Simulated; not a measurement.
# Run report: C, geometry relaxation

- system: C (1 atom in the cell)
- method: DFT, PBE, PAW with the program's default frozen-core files, scalar-relativistic, no spin polarisation

The structure was built on a prototype by a generator; it need not be a known phase. It belongs to a series of runs on one base structure; here: cell relaxed at zero pressure. Figures and captions count atoms from 1; the log counts them from 0 in places.

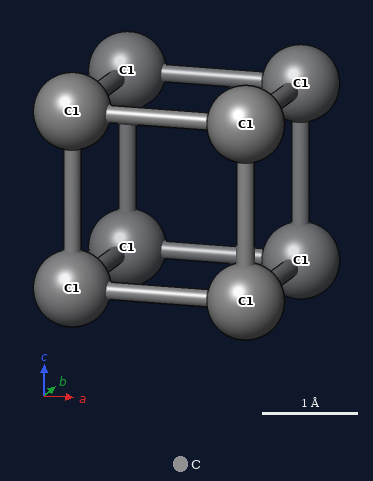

*The starting structure (ball-and-stick view of the cell of the calculation, seen slightly off an axis; atoms are numbered from 1 in the order of the input).*

Near neighbours in the crystal (not all of them lie inside the picture): C has 6 C at 1.91 Å.

Summary

| quantity | value |
| --- | --- |
| outcome | converged |
| space group (tolerance 0.01 Å) | Pm-3m (221) |
| electrons treated | 4 |
| free energy | −248.1753 eV |
| Fermi energy | 14.315 eV |
| pressure | 0.00 GPa |
| final volume | 5.60 Å³ |
| largest force (length of the vector) at the end | under 0.001 eV/Å |
| final cell | a = 1.776 Å, b = 1.776 Å, c = 1.776 Å, α = 90.00°, β = 90.00°, γ = 90.00° |
| hardware | 1 thread of Intel Xeon (Sapphire Rapids), 64 GiB of memory available, shared host |
| wall time | 5.1 s |
| peak memory | 0.32 GiB |

The input
```yaml
crystal:
  lattice:
    - [1.9147512897, 0.0, 0.0]
    - [0.0, 1.9147512897, 0.0]
    - [0.0, 0.0, 1.9147512897]
  atoms:
    - { symbol: C, position: [0.0, 0.0, 0.0] }
kpoints:
  mp_grid: { grid: [20, 20, 20] }
scf:
  occupations: { method: fermi_dirac, width: 0.08 }
hamiltonian:
  xc: pbe
  pseudopotentials: { kind: paw }
output:
  forces: true
  stress: true
relax:
  f_tol: 0.005
  max_steps: 40
  cell: {}
```

Launched with:
```bash
dft run input.yaml --threads 1 --pin off --max-ram 2048MiB --backend cpu --events-out ev --progress --plain --runs-dir out
```

Output
```
Engine: dft, x86_64-unknown-linux-gnu
Pseudopotentials: kind: paw
Pseudopotential: C, paw, valence charge 4, recommended cutoff 420 eV (normal), C.paw
Functional definition: PBE
  parameter kappa = 0.804
  parameter beta = 0.06672455060314922
  exchange = pbe_x(kappa = kappa, mu = beta*pi^2/3)
  correlation = pbe_c(beta = beta)
Crystal: 1 atoms, lattice volume = 7.020 Å³
Basis set: ecut = 420 eV, 147 PW (Γ), exchange–correlation on 30×30×30 points (8 copies of the dense FFT grid, shifted against one another)
Bands: 6, of which v1, the nominal top of the filled ones, is band 2 counted from 1 (1 counted from 0)
Symmetry: 48 space group operations
Space group: Pm-3m (ITA 221), of the structure as read, at distance tolerance 1.9e-5 Å
k-points: 286 of 8000
Non-local potential: C, projectors of the file, l = 0: 2, l = 1: 2, l = 2: 1
PAW form: soft (Blöchl's): semilocal exchange-correlation on the pseudo side does not see the compensation charge
PAW one-centre angular grid: C, 110 points (default); XC on 64 Gauss nodes
Initial density: superposition of atomic densities (neutral atoms: chi_scale 0, normalization atom), corrected by the library's trained network
Initial wavefunctions: pseudopotential atomic-orbital guess
Functional: x = pbe(κ = 0.804, μ = 0.2195149727645171), c = pbe(β = 0.06672455060314922)
SCF iter   1: F=—  HF=-247.925698 eV  |F-HF|=—  |Δ(HF+E_count)|=         —  Δρ=4.37e-3  dr2=4.54e-4  ethr=1.77e-3  ⟨swp⟩=5.0  Hψ=13462  notcnv=0
preconditioner: auto → none  [metal: Δε(μ)=0.045 eV  Ē_g=22.047 eV  σ=0.080 eV  W_gap=0.14  n_scr=0 (ndim 8)  ℏωp=28.0 eV  f_vac=0.000  D(μ)=0.37/eV (n_scr^D=0)]
SCF iter   2: F=—  HF=-247.925931 eV  |F-HF|=—  |Δ(HF+E_count)|=   2.33e-4  Δρ=2.12e-3  dr2=1.01e-4  ethr=1.14e-5  ⟨swp⟩=1.0  Hψ=4018  notcnv=0
SCF iter   3: F=—  HF=-247.926088 eV  |F-HF|=—  |Δ(HF+E_count)|=   1.57e-4  Δρ=2.22e-4  dr2=1.18e-6  ethr=2.52e-6  ⟨swp⟩=2.0  Hψ=2144  notcnv=0
SCF iter   4: F=—  HF=-247.926084 eV  |F-HF|=—  |Δ(HF+E_count)|=   3.90e-6  Δρ=1.65e-5  dr2=7.78e-9  ethr=2.96e-8  ⟨swp⟩=2.2  Hψ=2166  notcnv=0
iter 5 did not close the SCF: its close was put off for the readings that it lacked (scf_convergence_deferred on its scf_iter line)
SCF iter   5: F=-247.926084 eV  HF=-247.926084 eV  |F-HF|=6.10e-11  |Δ(HF+E_count)|=   7.20e-9  Δρ=1.79e-6  dr2=1.74e-10  ethr=1.95e-10  ⟨swp⟩=2.3  Hψ=2265  notcnv=0
SCF iter   6: F=-247.926084 eV  HF=-247.926084 eV  |F-HF|=3.69e-12  |Δ(HF+E_count)|=  3.34e-11  Δρ=4.69e-7  dr2=1.23e-11  ethr=4.34e-12  ⟨swp⟩=1.0  Hψ=4713  notcnv=0
SCF 1 converged in 6 iterations: F = -247.926084 eV  dr2 = 1.23e-11
  greatest PAW one-centre occupation: 0.662 electrons in one spin orbital (limit 2), on the C atom at site 0 (counted from 0), in its partial waves of l = 0
relax step   1: F+E_penalty+E_count = -247.92608430 eV  Δ(F+E_penalty+E_count) = +0.000e0 eV  max|allowed force component| = 0.000e0 eV/Å  Δτ_max = 0.0000 Å  P = -46.647 GPa  Ω = 7.020 Å³  (6 SCF iters, dr2 threshold 1.00e-7 eV, accepted)
Crystal: 1 atoms, lattice volume = 6.176 Å³
Basis set: ecut = 420 eV, 123 PW (Γ), exchange–correlation on 30×30×30 points (8 copies of the dense FFT grid, shifted against one another)
Initial density: handed on by an earlier stage of this run
Initial wavefunctions: those handed on with the density
iter 1 solved again at ethr=1.94e-4 eV; its pass at ethr=3.10e-3 eV (dr2=7.75e-3 eV) is discarded
SCF iter   1: F=—  HF=-248.128467 eV  |F-HF|=—  |Δ(HF+E_count)|=         —  Δρ=1.34e-2  dr2=7.95e-3  ethr=1.94e-4  ⟨swp⟩=1.0  Hψ=17260  notcnv=0
preconditioner: auto → none  [metal: Δε(μ)=0.003 eV  Ē_g=23.911 eV  σ=0.080 eV  W_gap=0.01  n_scr=0 (ndim 8)  ℏωp=29.9 eV  f_vac=0.000  D(μ)=0.35/eV (n_scr^D=0)]
SCF iter   2: F=—  HF=-248.127203 eV  |F-HF|=—  |Δ(HF+E_count)|=   1.26e-3  Δρ=5.41e-3  dr2=1.28e-3  ethr=1.94e-4  ⟨swp⟩=1.3  Hψ=1835  notcnv=0
SCF iter   3: F=—  HF=-248.127241 eV  |F-HF|=—  |Δ(HF+E_count)|=   3.90e-5  Δρ=5.39e-4  dr2=7.36e-6  ethr=3.21e-5  ⟨swp⟩=2.0  Hψ=2297  notcnv=0
SCF iter   4: F=—  HF=-248.127246 eV  |F-HF|=—  |Δ(HF+E_count)|=   4.04e-6  Δρ=3.52e-5  dr2=4.70e-8  ethr=2.50e-9  ⟨swp⟩=2.4  Hψ=5492  notcnv=0
SCF iter   5: F=-248.127246 eV  HF=-248.127246 eV  |F-HF|=3.85e-10  |Δ(HF+E_count)|=   6.78e-9  Δρ=2.84e-6  dr2=1.41e-10  ethr=1.18e-9  ⟨swp⟩=2.0  Hψ=5243  notcnv=0
SCF 2 converged in 5 iterations: F = -248.127246 eV  dr2 = 1.41e-10
  greatest PAW one-centre occupation: 0.658 electrons in one spin orbital (limit 2), on the C atom at site 0 (counted from 0), in its partial waves of l = 0
relax step   2: F+E_penalty+E_count = -248.12724551 eV  Δ(F+E_penalty+E_count) = -2.012e-1 eV  max|allowed force component| = 0.000e0 eV/Å  Δτ_max = 0.0000 Å  P = -25.785 GPa  Ω = 6.176 Å³  energy of the carried Pulay correction = +2.909e-3 eV  (5 SCF iters, dr2 threshold 1.00e-7 eV, accepted)
Crystal: 1 atoms, lattice volume = 5.380 Å³
Basis set: ecut = 420 eV, 93 PW (Γ), exchange–correlation on 30×30×30 points (8 copies of the dense FFT grid, shifted against one another)
iter 1 solved again at ethr=2.96e-4 eV; its pass at ethr=3.10e-3 eV (dr2=1.19e-2 eV) is discarded
SCF iter   1: F=—  HF=-248.171523 eV  |F-HF|=—  |Δ(HF+E_count)|=         —  Δρ=1.83e-2  dr2=1.21e-2  ethr=2.96e-4  ⟨swp⟩=1.0  Hψ=17265  notcnv=0
preconditioner: auto → none  [metal: Δε(μ)=0.020 eV  Ē_g=26.174 eV  σ=0.080 eV  W_gap=0.06  n_scr=0 (ndim 8)  ℏωp=32.0 eV  f_vac=0.000  D(μ)=0.38/eV (n_scr^D=6)]
SCF iter   2: F=—  HF=-248.169431 eV  |F-HF|=—  |Δ(HF+E_count)|=   2.09e-3  Δρ=7.41e-3  dr2=1.99e-3  ethr=2.96e-4  ⟨swp⟩=1.9  Hψ=2271  notcnv=0
SCF iter   3: F=—  HF=-248.169384 eV  |F-HF|=—  |Δ(HF+E_count)|=   4.69e-5  Δρ=6.17e-4  dr2=8.51e-6  ethr=4.97e-5  ⟨swp⟩=2.0  Hψ=2293  notcnv=0
SCF iter   4: F=—  HF=-248.169395 eV  |F-HF|=—  |Δ(HF+E_count)|=   1.07e-5  Δρ=6.81e-5  dr2=1.46e-7  ethr=2.13e-7  ⟨swp⟩=2.0  Hψ=2143  notcnv=0
SCF iter   5: F=-248.169395 eV  HF=-248.169395 eV  |F-HF|=2.82e-10  |Δ(HF+E_count)|=   4.33e-8  Δρ=3.65e-6  dr2=2.36e-10  ethr=2.50e-9  ⟨swp⟩=3.8  Hψ=4077  notcnv=0
SCF 3 converged in 5 iterations: F = -248.169395 eV  dr2 = 2.36e-10
  greatest PAW one-centre occupation: 0.657 electrons in one spin orbital (limit 2), on the C atom at site 0 (counted from 0), in its partial waves of l = 0
relax step   3: F+E_penalty+E_count = -248.16939510 eV  Δ(F+E_penalty+E_count) = -4.215e-2 eV  max|allowed force component| = 0.000e0 eV/Å  Δτ_max = 0.0000 Å  P = +14.246 GPa  Ω = 5.380 Å³  energy of the carried Pulay correction = +6.016e-3 eV  (5 SCF iters, dr2 threshold 1.00e-7 eV, accepted)
Crystal: 1 atoms, lattice volume = 5.616 Å³
iter 1 solved again at ethr=3.77e-5 eV; its pass at ethr=3.10e-3 eV (dr2=1.51e-3 eV) is discarded
SCF iter   1: F=—  HF=-248.178549 eV  |F-HF|=—  |Δ(HF+E_count)|=         —  Δρ=6.20e-3  dr2=1.49e-3  ethr=3.77e-5  ⟨swp⟩=1.0  Hψ=16493  notcnv=0
preconditioner: auto → none  [metal: Δε(μ)=0.052 eV  Ē_g=25.459 eV  σ=0.080 eV  W_gap=0.16  n_scr=0 (ndim 8)  ℏωp=31.3 eV  f_vac=0.000  D(μ)=0.36/eV (n_scr^D=0)]
SCF iter   2: F=—  HF=-248.178359 eV  |F-HF|=—  |Δ(HF+E_count)|=   1.90e-4  Δρ=2.54e-3  dr2=2.51e-4  ethr=3.72e-5  ⟨swp⟩=1.0  Hψ=1716  notcnv=0
SCF iter   3: F=—  HF=-248.178365 eV  |F-HF|=—  |Δ(HF+E_count)|=   5.92e-6  Δρ=2.14e-4  dr2=1.02e-6  ethr=6.29e-6  ⟨swp⟩=2.0  Hψ=2296  notcnv=0
SCF iter   4: F=—  HF=-248.178365 eV  |F-HF|=—  |Δ(HF+E_count)|=   1.82e-7  Δρ=1.37e-5  dr2=5.10e-9  ethr=2.50e-9  ⟨swp⟩=4.0  Hψ=4325  notcnv=0
SCF iter   5: F=-248.178365 eV  HF=-248.178365 eV  |F-HF|=5.65e-11  |Δ(HF+E_count)|=  6.35e-10  Δρ=1.04e-6  dr2=1.60e-11  ethr=1.28e-10  ⟨swp⟩=1.0  Hψ=4876  notcnv=0
SCF 4 converged in 5 iterations: F = -248.178365 eV  dr2 = 1.60e-11
relax step   4: F+E_penalty+E_count = -248.17836462 eV  Δ(F+E_penalty+E_count) = -8.970e-3 eV  max|allowed force component| = 0.000e0 eV/Å  Δτ_max = 0.0000 Å  P = -0.360 GPa  Ω = 5.616 Å³  energy of the carried Pulay correction = +5.051e-3 eV  (5 SCF iters, dr2 threshold 1.00e-7 eV, accepted)
Crystal: 1 atoms, lattice volume = 5.610 Å³
iter 1 solved again at ethr=2.39e-8 eV; its pass at ethr=3.10e-3 eV (dr2=9.57e-7 eV) is discarded
SCF iter   1: F=—  HF=-248.178399 eV  |F-HF|=—  |Δ(HF+E_count)|=         —  Δρ=1.57e-4  dr2=9.51e-7  ethr=2.39e-8  ⟨swp⟩=1.0  Hψ=15317  notcnv=0
preconditioner: auto → none  [metal: Δε(μ)=0.054 eV  Ē_g=25.471 eV  σ=0.080 eV  W_gap=0.17  n_scr=0 (ndim 8)  ℏωp=31.4 eV  f_vac=0.000  D(μ)=0.36/eV (n_scr^D=0)]
SCF iter   2: F=—  HF=-248.178397 eV  |F-HF|=—  |Δ(HF+E_count)|=   1.66e-6  Δρ=6.39e-5  dr2=1.59e-7  ethr=2.38e-8  ⟨swp⟩=1.0  Hψ=1716  notcnv=0
SCF iter   3: F=-248.178397 eV  HF=-248.178397 eV  |F-HF|=7.84e-10  |Δ(HF+E_count)|=  6.20e-10  Δρ=5.40e-6  dr2=6.56e-10  ethr=2.50e-9  ⟨swp⟩=3.8  Hψ=4063  notcnv=0
SCF 5 converged in 3 iterations: F = -248.178397 eV  dr2 = 6.56e-10
relax step   5: F+E_penalty+E_count = -248.17839722 eV  Δ(F+E_penalty+E_count) = -3.260e-5 eV  max|allowed force component| = 0.000e0 eV/Å  Δτ_max = 0.0000 Å  P = -0.002 GPa  Ω = 5.610 Å³  energy of the carried Pulay correction = +5.076e-3 eV  (3 SCF iters, dr2 threshold 1.00e-7 eV, accepted)
Basis set: ecut = 420 eV, 93 PW (Γ), exchange–correlation on 24×24×24 points (8 copies of the dense FFT grid, shifted against one another)
Initial wavefunctions: pseudopotential atomic-orbital guess (no wavefunctions were taken with the density)
iter 1 solved again at ethr=1.26e-7 eV; its pass at ethr=3.10e-3 eV (dr2=5.02e-6 eV) is discarded
SCF iter   1: F=—  HF=-248.175320 eV  |F-HF|=—  |Δ(HF+E_count)|=         —  Δρ=8.23e-4  dr2=5.11e-6  ethr=1.26e-7  ⟨swp⟩=2.0  Hψ=17885  notcnv=0
preconditioner: auto → none  [metal: Δε(μ)=0.057 eV  Ē_g=25.475 eV  σ=0.080 eV  W_gap=0.17  n_scr=0 (ndim 8)  ℏωp=31.4 eV  f_vac=0.000  D(μ)=0.36/eV (n_scr^D=0)]
SCF iter   2: F=—  HF=-248.175324 eV  |F-HF|=—  |Δ(HF+E_count)|=   4.51e-6  Δρ=4.10e-4  dr2=1.16e-6  ethr=1.26e-7  ⟨swp⟩=1.9  Hψ=2166  notcnv=0
SCF iter   3: F=—  HF=-248.175327 eV  |F-HF|=—  |Δ(HF+E_count)|=   3.32e-6  Δρ=2.33e-5  dr2=5.11e-9  ethr=2.89e-8  ⟨swp⟩=2.3  Hψ=2299  notcnv=0
SCF iter   4: F=-248.175327 eV  HF=-248.175327 eV  |F-HF|=1.78e-11  |Δ(HF+E_count)|=   1.23e-8  Δρ=7.99e-7  dr2=9.64e-12  ethr=1.00e-12  ⟨swp⟩=3.7  Hψ=6352  notcnv=0
SCF 6 converged in 4 iterations: F = -248.175327 eV  dr2 = 9.64e-12
relax step   6: F+E_penalty+E_count = -248.17532737 eV  Δ(F+E_penalty+E_count) = +3.070e-3 eV  max|allowed force component| = 0.000e0 eV/Å  Δτ_max = 0.0000 Å  P = -0.347 GPa  Ω = 5.610 Å³  stress off target by 3.47e-1 GPa  SCF on the basis re-selected at this cell (its energy is not comparable with the rows above)  (4 SCF iters)
basis re-selected at this cell: Δ(F+E_penalty+E_count) = +3.070e-3 eV, ΔP = -0.345 GPa vs the last step (what re-selecting the basis moved, of the pressure what is left beyond the Pulay correction that the steps carried, after the strain that the cell walked since its last selection, with what the two solves' SCF thresholds leave and, on support functions, any second-order correction that the steps lacked; it is no measure of the basis error at this ecutwfc). The dense FFT grid was sized anew with the basis: this SCF ran on 12×12×12 points, the steps before it on 15×15×15, so part of this shift can come from that change (see relax.cell in the input reference). This SCF's stress stands 3.47e-1 GPa from its target on what of the cell is left free (relax.cell.stress_tol is 5.00e-2 GPa) and its largest allowed force component is 0.00e0 eV/Å (relax.f_tol is 5.00e-3 eV/Å): not within both, so this SCF does not close the relaxation
Crystal: 1 atoms, lattice volume = 5.604 Å³
iter 1 solved again at ethr=2.28e-8 eV; its pass at ethr=3.10e-3 eV (dr2=9.12e-7 eV) is discarded
SCF iter   1: F=—  HF=-248.175382 eV  |F-HF|=—  |Δ(HF+E_count)|=         —  Δρ=1.54e-4  dr2=9.05e-7  ethr=2.28e-8  ⟨swp⟩=1.0  Hψ=15185  notcnv=0
preconditioner: auto → none  [metal: Δε(μ)=0.053 eV  Ē_g=25.493 eV  σ=0.080 eV  W_gap=0.16  n_scr=0 (ndim 8)  ℏωp=31.4 eV  f_vac=0.000  D(μ)=0.36/eV (n_scr^D=0)]
SCF iter   2: F=—  HF=-248.175378 eV  |F-HF|=—  |Δ(HF+E_count)|=   3.94e-6  Δρ=6.19e-5  dr2=1.47e-7  ethr=2.26e-8  ⟨swp⟩=1.0  Hψ=1716  notcnv=0
SCF iter   3: F=-248.175378 eV  HF=-248.175378 eV  |F-HF|=8.69e-10  |Δ(HF+E_count)|=   2.95e-9  Δρ=5.39e-6  dr2=6.94e-10  ethr=2.50e-9  ⟨swp⟩=3.5  Hψ=3911  notcnv=0
SCF 7 converged in 3 iterations: F = -248.175378 eV  dr2 = 6.94e-10
relax step   7: F+E_penalty+E_count = -248.17537842 eV  Δ(F+E_penalty+E_count) = -5.104e-5 eV  max|allowed force component| = 0.000e0 eV/Å  Δτ_max = 0.0000 Å  P = +0.006 GPa  Ω = 5.604 Å³  energy of the carried Pulay correction = +4.452e-5 eV  (3 SCF iters, dr2 threshold 1.00e-7 eV, accepted)
iter 1 solved again at ethr=3.47e-8 eV; its pass at ethr=3.10e-3 eV (dr2=1.39e-6 eV) is discarded
SCF iter   1: F=—  HF=-248.175305 eV  |F-HF|=—  |Δ(HF+E_count)|=         —  Δρ=1.68e-5  dr2=2.84e-9  ethr=3.47e-8  ⟨swp⟩=2.1  Hψ=17996  notcnv=0
preconditioner: auto → none  [metal: Δε(μ)=0.052 eV  Ē_g=25.493 eV  σ=0.080 eV  W_gap=0.16  n_scr=0 (ndim 8)  ℏωp=31.4 eV  f_vac=0.000  D(μ)=0.36/eV (n_scr^D=0)]
SCF iter   2: F=—  HF=-248.175302 eV  |F-HF|=—  |Δ(HF+E_count)|=   3.42e-6  Δρ=8.15e-6  dr2=7.12e-10  ethr=7.10e-11  ⟨swp⟩=2.0  Hψ=2299  notcnv=0
SCF iter   3: F=—  HF=-248.175302 eV  |F-HF|=—  |Δ(HF+E_count)|=  7.12e-10  Δρ=8.12e-7  dr2=1.54e-11  ethr=1.78e-11  ⟨swp⟩=2.0  Hψ=2297  notcnv=0
SCF iter   4: F=-248.175302 eV  HF=-248.175302 eV  |F-HF|=2.84e-14  |Δ(HF+E_count)|=  8.81e-13  Δρ=3.79e-7  dr2=3.17e-12  ethr=1.00e-12  ⟨swp⟩=4.0  Hψ=4361  notcnv=0
SCF 8 converged in 4 iterations: F = -248.175302 eV  dr2 = 3.17e-12
relax step   8: F+E_penalty+E_count = -248.17530165 eV  Δ(F+E_penalty+E_count) = +7.677e-5 eV  max|allowed force component| = 0.000e0 eV/Å  Δτ_max = 0.0000 Å  P = -0.001 GPa  Ω = 5.604 Å³  stress off target by 1.27e-3 GPa  SCF on the basis re-selected at this cell (its energy is not comparable with the rows above)  (4 SCF iters)
```

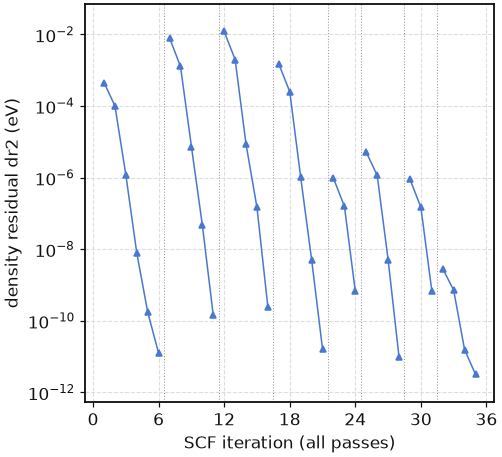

*Convergence of the self-consistent field: density residual dr2 against the SCF iteration. The dotted lines part the SCF passes of the relaxation: geometry steps, rejected trials and re-solves on a re-selected basis.*

The 8 passes take 3 to 6 iterations each, 35 in all.

```
basis re-selected at this cell: Δ(F+E_penalty+E_count) = +7.677e-5 eV, ΔP = -0.008 GPa vs the last step (what re-selecting the basis moved, of the pressure what is left beyond the Pulay correction that the steps carried, after the strain that the cell walked since its last selection, with what the two solves' SCF thresholds leave and, on support functions, any second-order correction that the steps lacked; it is no measure of the basis error at this ecutwfc). This SCF's stress stands 1.27e-3 GPa from its target on what of the cell is left free (relax.cell.stress_tol is 5.00e-2 GPa) and its largest allowed force component is 0.00e0 eV/Å (relax.f_tol is 5.00e-3 eV/Å): within both
SCF converged after 4 iterations
Free energy (F): -248.175302 eV
Harris-Foulkes:  -248.175302 eV  (|F-HF|=2.84e-14)
Internal energy: -248.167781 eV  (E = F + TS)
E sigma→0 (E₀):  -248.171541 eV
Entropy (-TS):   -0.007520 eV (-7.520 meV/atom)
Fermi energy:    14.315324 eV
--- Per-component energies (eV) ---
  E_band       = 23.006111
  E_kinetic    = 87.014799
  E_local      = -37.819020  (includes V_loc(G=0)·N_el)
  E_nonlocal   = 26.885444
  E_hartree    = 5.887143
  E_xc         = -47.793076
  E_vxc        = -59.316391  (∫ρ·V_xc dr)
  E_paw        = -98.330122  (= ΣΔE_a)
  E_vpaw       = -5.533004  (= ΣTr[D̂ρ^β])
  E_aug_tail   = 0.000004  (compensation charges beyond the density's cutoff)
  E_ewald      = -184.012952
  E_smearing   = -0.007520  (= −TS)
  E_closure    = 0.000000  (closes the sum)
  Σ components = -248.175302   (vs F -248.175302, Δ=0.00e0)
--- Forces (eV/Å), atoms counted from 1 ---
  atom   1  C      0.00000000    -0.00000000    -0.00000000
  max |Σ_I F_I| component: 1.80e-33 eV/Å
--- Stress (GPa, compression-positive) ---
       -0.001267       0.000000       0.000000
        0.000000      -0.001267       0.000000
        0.000000       0.000000      -0.001267
  P = ⅓ Tr σ = -0.0013 GPa (-0.013 kbar)
--- Relaxed structure (6 steps of the walk, 6 accepted, 2 SCFs on fresh bases) ---
  F+E_penalty+E_count = -248.17530165 eV   max|allowed force component| = 0.000e0 eV/Å   (the final SCF, on the basis selected at the relaxed cell)
  cell:  # Å, volume = 5.6040 Å³
    - [1.7762261762777265, -1.2739224111311405e-33, -2.3733074210521877e-33]
    - [-1.2739224111311405e-33, 1.7762261762777265, 2.0543252740130515e-33]
    - [-2.3733074210521877e-33, 2.0543252740130515e-33, 1.7762261762777263]
  atoms:
    - { symbol: C, position: [0.0, 0.0, 0.0] }
```

Trajectory as extended XYZ (Å, eV, eV/Å), 8 frames, from step=1 to step=8
```
1
Lattice="1.9148 0.0000 0.0000 0.0000 1.9148 0.0000 0.0000 0.0000 1.9148" Properties=species:S:1:pos:R:3:forces:R:3 step=1 energy=-247.92608 pressure_GPa=-46.65
C     0.0000    0.0000    0.0000    0.0000   0.0000   0.0000
1
Lattice="1.8347 0.0000 0.0000 0.0000 1.8347 0.0000 0.0000 0.0000 1.8347" Properties=species:S:1:pos:R:3:forces:R:3 step=2 energy=-248.12725 pressure_GPa=-25.79
C     0.0000    0.0000    0.0000    0.0000   0.0000   0.0000
1
Lattice="1.7522 0.0000 0.0000 0.0000 1.7522 0.0000 0.0000 0.0000 1.7522" Properties=species:S:1:pos:R:3:forces:R:3 step=3 energy=-248.16940 pressure_GPa=14.25
C     0.0000    0.0000    0.0000    0.0000   0.0000   0.0000
1
Lattice="1.7775 0.0000 0.0000 0.0000 1.7775 0.0000 0.0000 0.0000 1.7775" Properties=species:S:1:pos:R:3:forces:R:3 step=4 energy=-248.17837 pressure_GPa=-0.36
C     0.0000    0.0000    0.0000    0.0000   0.0000   0.0000
1
Lattice="1.7769 0.0000 0.0000 0.0000 1.7769 0.0000 0.0000 0.0000 1.7769" Properties=species:S:1:pos:R:3:forces:R:3 step=5 energy=-248.17840 pressure_GPa=-0.00
C     0.0000    0.0000    0.0000    0.0000   0.0000   0.0000
1
Lattice="1.7769 0.0000 0.0000 0.0000 1.7769 0.0000 0.0000 0.0000 1.7769" Properties=species:S:1:pos:R:3:forces:R:3 step=6 energy=-248.17533 pressure_GPa=-0.35
C     0.0000    0.0000    0.0000    0.0000   0.0000   0.0000
1
Lattice="1.7762 0.0000 0.0000 0.0000 1.7762 0.0000 0.0000 0.0000 1.7762" Properties=species:S:1:pos:R:3:forces:R:3 step=7 energy=-248.17538 pressure_GPa=0.01
C     0.0000    0.0000    0.0000    0.0000   0.0000   0.0000
1
Lattice="1.7762 0.0000 0.0000 0.0000 1.7762 0.0000 0.0000 0.0000 1.7762" Properties=species:S:1:pos:R:3:forces:R:3 step=8 energy=-248.17530 pressure_GPa=-0.00
C     0.0000    0.0000    0.0000    0.0000   0.0000   0.0000
```
